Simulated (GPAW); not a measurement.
**Core-hole calculation of the Zn K edge in ZnFe3C (Pm-3m)**

What does one-electron theory with a core hole give for the Zn K edge of ZnFe3C (Pm-3m)?

Calculated with GPAW 26.7.0; X-ray absorption from dipole matrix elements to empty bands, plane-wave PAW LDA.

### 1. Set-up

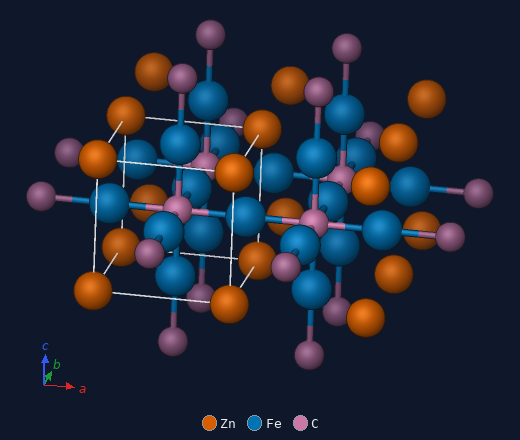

The starting structure, seen slightly off an axis (zinc orange, iron blue, carbon pink). 2×2×1 cells are drawn. Some periodic images of atoms are drawn too.

As a file:

```xyz
5
Lattice="3.7729 0.0000 0.0000 0.0000 3.7729 0.0000 0.0000 0.0000 3.7729" Properties=species:S:1:pos:R:3 pbc="T T T"
Zn    0.0000    0.0000    0.0000
Fe    1.8864    1.8864    0.0000
Fe    0.0000    1.8864    1.8864
Fe    1.8864    0.0000    1.8864
C     1.8864    1.8864    1.8864
```

### 2. Ground state of the crystal

The ground state comes first: it tells whether the system has a gap, which decides how the excited electron is treated.

File scf.py:

```python
import numpy as np
from ase import Atoms
from ase.parallel import parprint, paropen
from gpaw import GPAW, PW, FermiDirac, Mixer, MixerDif, setup_paths
from gpaw.test import gen
setup_paths.insert(0, '.')
gen('Zn', name='nch1s', xcname='LDA', corehole=(1, 0, 0), write_xml=True)
from gpaw.mpi import world
world.barrier()

atoms = Atoms('ZnFe3C',
    cell=[[3.77289, 0, 0],
     [0, 3.77289, 0],
     [0, 0, 3.77289]],
    scaled_positions=[[0, 0, 0],
     [0.5, 0.5, 0],
     [0, 0.5, 0.5],
     [0.5, 0, 0.5],
     [0.5, 0.5, 0.5]],
    magmoms=[0.0, 4.0, 4.0, 4.0, 0.0],
    pbc=True)
atoms.calc = calc = GPAW(legacy_gpaw=True, mode=PW(430), xc='LDA', setups={0: 'nch1s'},
    kpts={'size': (7, 7, 7), 'gamma': True}, occupations=FermiDirac(0.05),
    charge=0, mixer=MixerDif(0.05, 8, 50), maxiter=150,
    convergence={'density': 0.0001}, txt='scf.txt')
energy = atoms.get_potential_energy() + calc.get_reference_energy()
ef = calc.get_fermi_level()
out = dict(energy=energy, fermi=ef, forces=atoms.get_forces().tolist(), magmoms=atoms.get_magnetic_moments().tolist())
parprint(f'all-electron energy {energy:.4f} eV, Fermi level {ef:.4f} eV')
ev = np.array([[calc.get_eigenvalues(k, s) for k in range(len(calc.get_ibz_k_points()))] for s in range(calc.get_number_of_spins())])
out['homo'], out['lumo'], out['counts'] = ev[ev < ef].max(), ev[ev > ef].min(), sorted(set((ev < ef).sum((0, 2)).tolist()))
out['filled'] = (ev[:, 0] < ef).sum(1).tolist()
import json
with paropen('out.json', 'w') as f:
    json.dump(out, f)
```

Started as:

```
$ OMP_NUM_THREADS=1 mpirun -n 4 gpaw python scf.py
```

Numbers of over 12 decimals in the logs are rounded to 6 here.

Output:

```text
Input parameters:
  convergence: {density: 0.0001}
  kpts: {gamma: True,
         size: (7, 7, 7)}
  maxiter: 150
  mixer: {backend: pulay,
          beta: 0.05,
          method: difference,
          nmaxold: 8,
          weight: 50}
  mode: {ecut: 430.0,
         name: pw}
  occupations: {fixmagmom: False,
                name: fermi-dirac,
                width: 0.05}
  setups: {0: nch1s}

Initialize ...

[... PAW data sets ...]

Reference energy: -153480.522353  # eV

Spin-polarized calculation.
Initial magnetic moment: 12.000000

[... convergence settings ...]
Symmetries present (total): 48
  [... symmetry matrices ...]

343 k-points: 7 x 7 x 7 Monkhorst-Pack grid
20 k-points in the irreducible part of the Brillouin zone
       k-points in crystal coordinates                weights
   0:     0.00000000    0.00000000    0.00000000          1/343
   1:     0.14285714    0.00000000    0.00000000          6/343
   2:     0.14285714    0.14285714    0.00000000         12/343
   3:     0.14285714    0.14285714    0.14285714          8/343
   4:     0.28571429    0.00000000    0.00000000          6/343
   5:     0.28571429    0.14285714    0.00000000         24/343
   6:     0.28571429    0.14285714    0.14285714         24/343
   7:     0.28571429    0.28571429    0.00000000         12/343
   8:     0.28571429    0.28571429    0.14285714         24/343
   9:     0.28571429    0.28571429    0.28571429          8/343
          ...
  19:     0.42857143    0.42857143    0.42857143          8/343

Wave functions: Plane wave expansion
  Cutoff energy: 430.000 eV
  Number of coefficients (min, max): 1045, 1097
  Pulay-stress correction: 0.000000 eV/Ang^3 (de/decut=0.000000)
  Using FFTW library
  Wavefunction extrapolation:
    Improved wavefunction reuse through dual PAW basis

Occupation numbers: Fermi-Dirac:
  width: 0.0500  # eV

Eigensolver
   Davidson(niter=2)

Densities:
  Coarse grid: 20*20*20 grid
  Fine grid: 40*40*40 grid
  Total Charge: 0.000000

Density mixing:
  Method: difference
  Backend: pulay
  Linear mixing parameter: 0.05
  old densities: 8
  Width of damping distribution: 1.1
  Damping of long wavelength oscillations: 50

[... Hamiltonian set-up ...]
Number of atoms: 5
Number of atomic orbitals: 40
Number of bands in calculation: 36
Number of valence electrons: 40
Bands to converge: occupied

... initialized

Initializing position-dependent things.

Density initialized from atomic densities
Creating initial wave functions:
  36 bands from LCAO basis set

Positions:
   0 Zn     0.000000    0.000000    0.000000    ( 0.0000,  0.0000,  0.0000)
   1 Fe     1.886445    1.886445    0.000000    ( 0.0000,  0.0000,  4.0000)
   2 Fe     0.000000    1.886445    1.886445    ( 0.0000,  0.0000,  4.0000)
   3 Fe     1.886445    0.000000    1.886445    ( 0.0000,  0.0000,  4.0000)
   4 C      1.886445    1.886445    1.886445    ( 0.0000,  0.0000,  0.0000)

Unit cell:
           periodic     x           y           z      points  spacing
  1. axis:    yes    3.772890    0.000000    0.000000    20     0.1886
  2. axis:    yes    0.000000    3.772890    0.000000    20     0.1886
  3. axis:    yes    0.000000    0.000000    3.772890    20     0.1886

  Lengths:   3.772890   3.772890   3.772890
  Angles:   90.000000  90.000000  90.000000

Effective grid spacing dv^(1/3) = 0.1886

iter:   1   -43.291312                   +12.0151
iter:   2   -43.497504   -0.57  -1.22    +9.1537
iter:   3   -42.293557   -1.08  -1.31    +6.1175
iter:   4   -42.456645   -1.80  -1.63    +4.4616
iter:   5   -42.478153   -2.62  -1.69    +4.3309
iter:   6   -42.500118   -2.14  -1.72    +4.0979
iter:   7   -42.516460   -2.87  -2.18    +4.0536
iter:   8   -42.491636   -2.99  -2.10    +4.0415
iter:   9   -42.491835   -3.42  -2.30    +4.0457
iter:  10   -42.486392c  -3.31  -2.36    +4.0414
iter:  11   -42.485868c  -4.34  -2.80    +4.0362
iter:  12   -42.485022c  -4.12  -2.94    +4.0342
iter:  13   -42.484885c  -4.64  -2.95    +4.0344
iter:  14   -42.484714c  -4.26  -3.29    +4.0329
iter:  15   -42.484641c  -5.02  -3.67    +4.0326
iter:  16   -42.484647c  -6.00  -4.61c   +4.0317
iter:  17   -42.484644c  -5.94  -4.52c   +4.0314
iter:  18   -42.484646c  -6.62  -4.82c   +4.0314
iter:  19   -42.484646c  -6.93  -5.29c   +4.0312
iter:  20   -42.484645c  -7.12  -5.36c   +4.0312
iter:  21   -42.484644c  -7.31  -5.47c   +4.0312
iter:  22   -42.484644c  -7.49c -5.87c   +4.0312

Converged after 22 iterations.

Dipole moment: (-0.000000, -0.000000, -0.000000) |e|*Ang

Total magnetic moment: (0.000000, 0.000000, 4.031207)
Local magnetic moments:
   0 Zn ( 0.000000,  0.000000, -0.065232)
   1 Fe ( 0.000000,  0.000000,  1.402610)
   2 Fe ( 0.000000,  0.000000,  1.402610)
   3 Fe ( 0.000000,  0.000000,  1.402610)
   4 C  ( 0.000000,  0.000000, -0.069924)

Energy contributions relative to reference atoms: (reference = -153480.522353)

Kinetic:        +19.955322
Potential:      -16.035776
External:        +0.000000
XC:             -46.850866
Entropy (-ST):   -0.030081
Local:           +0.461716
SIC:             +0.000000
--------------------------
Free energy:    -42.499685
Extrapolated:   -42.484644

Spin contamination: 0.287529 electrons
Showing only first 2 kpts
                      Up                     Down
 Kpt  Band  Eigenvalues  Occupancy  Eigenvalues  Occupancy
  0    18      8.03412    1.00000      9.43320    0.00152
  0    19      8.03412    1.00000      9.43320    0.00152
  0    20      8.96157    0.95014     10.34833    0.00000
  0    21      8.99061    0.91424     10.34833    0.00000

  1    18      8.03185    1.00000      9.36555    0.00587
  1    19      8.14574    1.00000      9.38805    0.00375
  1    20      8.86541    0.99239     10.30767    0.00000
  1    21      8.98873    0.91714     10.34653    0.00000

Fermi level: 9.10893

No gap
No difference between direct/indirect transitions

Forces in eV/Ang:
  0 Zn   -0.00000   -0.00000   -0.00000
  1 Fe    0.00000    0.00000    0.00000
  2 Fe    0.00000    0.00000    0.00000
  3 Fe    0.00000    0.00000    0.00000
  4 C     0.00000    0.00000    0.00000
Scalar-relativistic atomic LDA calculation for Zn (Zinc, Z=30)
Core hole in 1s state (1s occupation: 2.0)
600 radial gridpoints.
|------------------------------------------------|
|------------------------------------------------|
[... the atom generator's iteration count ...]

Energy contributions:
-------------------------
Kinetic:    +1820.136505
XC:           -68.759408
Potential:  -3544.299429
-------------------------
Total:      -1792.922333

state      eigenvalue         ekin         rmax
-----------------------------------------------
1s^2.0 :  -349.206168   449.580746        0.033
2s^2.0 :   -42.473795    85.129008        0.190
2p^6.0 :   -36.877768    83.147768        0.152
3s^2.0 :    -4.724967    18.930386        0.589
3p^6.0 :    -3.060180    16.736648        0.592
3d^10.0:    -0.383140    11.061255        0.564
4s^2.0 :    -0.228494     1.468588        2.078
4p^0.0 :    -0.045217     0.573191        3.031
-----------------------------------------------
(units: Bohr and Hartree)

Generating PAW setup
Kinetic energy of the core from tauc = 1724.019189
Cutoffs:
rc(s)=2.430
rc(p)=2.400
rc(d)=2.230
rc(vbar)=2.260
rc(comp)=2.200
rc(nct)=2.430

Kinetic energy of the core states: 1706.586777
Charge: 0.0
Core electrons: 18.0
Valence electrons: 12.0
Pseudo-core charge: 0.107007
Shape function alpha=2.066
Pseudo-electron charge 3.914685
state    eigenvalue         norm
--------------------------------
4s(2) :    -0.228494     1.130383
*s    :     0.771506
4p(0) :    -0.045217     1.008310
*p    :     0.954783
3d(10):    -0.383140     0.154691
*d    :     0.616860
--------------------------------

Diagonalizing with gridspacing h=0.050

state   all-electron     PAW
-------------------------------
4s:      -0.228494    -0.228671
4p:      -0.045217    -0.045275
3d:      -0.383140    -0.383726
*f:                    0.072913
-------------------------------
all-electron energy -153523.0070 eV, Fermi level 9.1089 eV
```

Wall time 28 s (4 MPI ranks of Intel Xeon Platinum 8223CL at 3.00GHz (Skylake/Cascade Lake), shared host); peak memory 0.26 GiB; 1.8 min of CPU time.

The mesh shows no gap, so the system is treated as a metal and the core electron is put at the Fermi level (neutral cell).

Site moments (μB): -0.07, 1.40, 1.40, 1.40, -0.07.

### 3. Spectrum without a core hole, 

Without a hole the spectrum is the empty density of states of the right symmetry on the absorber, weighted by matrix elements. It needs only the small cell and serves as the baseline. The data set with a hole of occupation 0 only carries the core orbital.

File xas.py:

```python
import numpy as np
from ase import Atoms
from ase.parallel import parprint, paropen
from gpaw import GPAW, PW, FermiDirac, Mixer, MixerDif, setup_paths
from gpaw.test import gen
setup_paths.insert(0, '.')
gen('Zn', name='nch1s', xcname='LDA', corehole=(1, 0, 0), write_xml=True)
from gpaw.mpi import world
world.barrier()

atoms = Atoms('ZnFe3C',
    cell=[[3.77289, 0, 0],
     [0, 3.77289, 0],
     [0, 0, 3.77289]],
    scaled_positions=[[0, 0, 0],
     [0.5, 0.5, 0],
     [0, 0.5, 0.5],
     [0.5, 0, 0.5],
     [0.5, 0.5, 0.5]],
    magmoms=[0.0, 4.0, 4.0, 4.0, 0.0],
    pbc=True)
atoms.calc = calc = GPAW(legacy_gpaw=True, mode=PW(430), xc='LDA', setups={0: 'nch1s'},
    kpts={'size': (9, 9, 9), 'gamma': True}, occupations=FermiDirac(0.1),
    charge=0, mixer=MixerDif(0.05, 8, 50), maxiter=150,
    convergence={'density': 0.0001}, txt='scf.txt')
energy = atoms.get_potential_energy() + calc.get_reference_energy()
ef = calc.get_fermi_level()
out = dict(energy=energy, fermi=ef, forces=atoms.get_forces().tolist(), magmoms=atoms.get_magnetic_moments().tolist())
parprint(f'all-electron energy {energy:.4f} eV, Fermi level {ef:.4f} eV')
ev = np.array([[calc.get_eigenvalues(k, s) for k in range(len(calc.get_ibz_k_points()))] for s in range(calc.get_number_of_spins())])
out['homo'], out['lumo'], out['counts'] = ev[ev < ef].max(), ev[ev > ef].min(), sorted(set((ev < ef).sum((0, 2)).tolist()))
out['filled'] = (ev[:, 0] < ef).sum(1).tolist()

from ase.units import Ha
from gpaw.xas import dipole_matrix_elements
nb = int(calc.get_number_of_electrons() / 2) + 50
top = nb
nscf = calc.fixed_density(kpts={'size': (5, 5, 5), 'gamma': True},
    convergence={'eigenstates': 1.0}, txt='nscf.txt')
nscf.diagonalize_full_hamiltonian(nbands=nb)
cell = atoms.cell.array
ops = [cell.T @ U.T @ np.linalg.inv(cell.T) for U in nscf.wfs.kd.symmetry.op_scc]
E = np.arange(-25, 34, 0.1)
fwhm = np.interp(E, [4, 25], [1.67, 3.5])
Y, X, zero, highest = 0, 0, 1e9, 1e9
for spin in range(nscf.get_number_of_spins()):
    wfs = nscf.wfs
    A = dipole_matrix_elements(wfs.setups[0])
    eps = np.zeros((wfs.kd.nibzkpts, nb))
    d = np.zeros((3, A.shape[1], wfs.kd.nibzkpts, nb), complex)
    for kpt in wfs.kpt_u:
        if kpt.s == spin and 0 in kpt.P_ani:
            eps[kpt.k] = kpt.eps_n * Ha
            d[:, :, kpt.k] = (kpt.weight * wfs.nspins / 2) ** 0.5 * np.inner(A, kpt.P_ani[0])
    world.sum(eps)
    world.sum(d)
    T = np.einsum('amkn,bmkn->abkn', d, d.conj()).real
    T = sum(np.einsum('ai,ijkn,bj->abkn', R, T, R) for R in ops) / len(ops)
    empty = eps > ef
    zero, highest = min(zero, eps[empty].min()), min(highest, eps[:, top - 1].min())
    lines = [(eps, T, empty)] if spin == 0 else lines + [(eps, T, empty)]
for eps, T, empty in lines:
    f = np.einsum('aakn->akn', T).reshape(3, -1)
    x = eps.ravel() - zero
    w = np.interp(x, E, fwhm) / 2.35482
    g = np.exp(-0.5 * ((E[:, None] - x) / w) ** 2) / (w * (2 * np.pi) ** 0.5)
    Y = Y + (f * empty.ravel()) @ g.T
    X = X + (f * ~empty.ravel()) @ g.T
out.update(E=E.round(2).tolist(), xas=Y.tolist(), xes=X.tolist(), zero=zero, valid=highest - zero, nk=len(eps), nb=nb)
for i in range(0, len(E), 10):
    parprint(f'{E[i]:7.2f}', *(f'{v:10.3e}' for v in Y[:, i]))
import json
with paropen('out.json', 'w') as f:
    json.dump(out, f)
```

Started as:

```
$ OMP_NUM_THREADS=1 mpirun -n 4 gpaw python xas.py
```

Output:

```text
Input parameters:
  convergence: {density: 0.0001}
  kpts: {gamma: True,
         size: (9, 9, 9)}
  maxiter: 150
  mixer: {backend: pulay,
          beta: 0.05,
          method: difference,
          nmaxold: 8,
          weight: 50}
  mode: {ecut: 430.0,
         name: pw}
  occupations: {fixmagmom: False,
                name: fermi-dirac,
                width: 0.1}
  setups: {0: nch1s}

Initialize ...

[...]
SIC:             +0.000000
--------------------------
Free energy:    -42.901861
Extrapolated:   -42.835061

Spin contamination: 0.276152 electrons
Showing only first 2 kpts
                      Up                     Down
 Kpt  Band  Eigenvalues  Occupancy  Eigenvalues  Occupancy
[...]
1    20      8.79235    0.96230     10.20102    0.00002
  1    21      8.99374    0.77309     10.33124    0.00001

Fermi level: 9.11633

No gap
No difference between direct/indirect transitions
[key lines of the parts left out:]
Converged after 4 iterations.
Dipole moment: (-0.000000, -0.000000, -0.000000) |e|*Ang
```

Run time: 48 s. Hardware: 4 MPI ranks; peak memory 0.27 GiB.

The run ended with an error.

The program stopped, so this step gives no result.

### 4. Supercell without a hole, the energy reference

The photon energy needs a difference of total energies, so the cell and mesh of the coming hole run are first run without a hole.

scf.py: that of step 2 with these lines changed.

```diff
@@ -10,15 +10,30 @@
 
-atoms = Atoms('ZnFe3C',
-    cell=[[3.77289, 0, 0],
-     [0, 3.77289, 0],
-     [0, 0, 3.77289]],
+atoms = Atoms('Zn4Fe12C4',
+    cell=[[3.77289, 3.77289, 3.77289],
+     [-3.77289, 3.77289, -3.77289],
+     [-3.77289, -3.77289, 3.77289]],
     scaled_positions=[[0, 0, 0],
-     [0.5, 0.5, 0],
      [0, 0.5, 0.5],
      [0.5, 0, 0.5],
-     [0.5, 0.5, 0.5]],
-    magmoms=[0.0, 4.0, 4.0, 4.0, 0.0],
+     [0.5, 0.5, 0],
+     [0.25, 0, 0.75],
+     [0.25, 0.5, 0.25],
+     [0.75, 0, 0.25],
+     [0.75, 0.5, 0.75],
+     [0.5, 0.25, 0.25],
+     [0.5, 0.75, 0.75],
+     [0, 0.25, 0.75],
+     [0, 0.75, 0.25],
+     [0.25, 0.75, 0],
+     [0.25, 0.25, 0.5],
+     [0.75, 0.75, 0.5],
+     [0.75, 0.25, 0],
+     [0.5, 0, 0],
+     [0.5, 0.5, 0.5],
+     [0, 0, 0.5],
+     [0, 0.5, 0]],
+    magmoms=[0.0, 0.0, 0.0, 0.0, 4.0, 4.0, 4.0, 4.0, 4.0, 4.0, 4.0, 4.0, 4.0, 4.0, 4.0, 4.0, 0.0, 0.0, 0.0, 0.0],
     pbc=True)
 atoms.calc = calc = GPAW(legacy_gpaw=True, mode=PW(430), xc='LDA', setups={0: 'nch1s'},
-    kpts={'size': (7, 7, 7), 'gamma': True}, occupations=FermiDirac(0.05),
+    kpts={'size': (3, 3, 3), 'gamma': True}, occupations=FermiDirac(0.1),
     charge=0, mixer=MixerDif(0.05, 8, 50), maxiter=150,
```

Started as:

```
$ OMP_NUM_THREADS=1 mpirun -n 4 gpaw python scf.py
```

Output:

```text
Input parameters:
  convergence: {density: 0.0001}
  kpts: {gamma: True,
         size: (3, 3, 3)}
  maxiter: 150
  mixer: {backend: pulay,
          beta: 0.05,
          method: difference,
          nmaxold: 8,
          weight: 50}
  mode: {ecut: 430.0,
         name: pw}
  occupations: {fixmagmom: False,
                name: fermi-dirac,
                width: 0.1}
  setups: {0: nch1s}

Initialize ...

[...]
*s    :     0.771506
4p(0) :    -0.045217     1.008310
*p    :     0.954783
3d(10):    -0.383140     0.154691
*d    :     0.616860
--------------------------------

Diagonalizing with gridspacing h=0.050

state   all-electron     PAW
-------------------------------
4s:      -0.228494    -0.228671
4p:      -0.045217    -0.045275
3d:      -0.383140    -0.383726
*f:                    0.072913
-------------------------------
all-electron energy -614091.9868 eV, Fermi level 9.1139 eV
[key lines of the parts left out:]
Converged after 35 iterations.
Dipole moment: (0.000000, -0.000000, 0.000000) |e|*Ang
Free energy:   -170.173325
Fermi level: 9.11387
```

Run time: 2.1 min. Hardware: 4 MPI ranks; peak memory 0.61 GiB.

Reference energy: -614091.987 eV with the cores included.

[end of part 1 of 3]

[Banner, clock and machine lines of the logs are left out without a mark of their own.]

[Logs are printed without paths, hosts, clocks, repeated set-up lines and the standing remarks that a program may print on its own settings, such as how far it seeks lower states.]

[Hosts, paths, dates, database ids (printed as entryN), source tags and the programs' standing remarks are cut or masked in the printed files.]

[Lists of maxima count a maximum above −3 eV only where it reaches 4 % of the highest in the window and stands out from its surroundings by 2 % of it (1.5 % where it reaches 55 %); shoulders and weaker maxima are passed over, and of the rest the first, up to two pre-edge ones and the few strongest are named.]
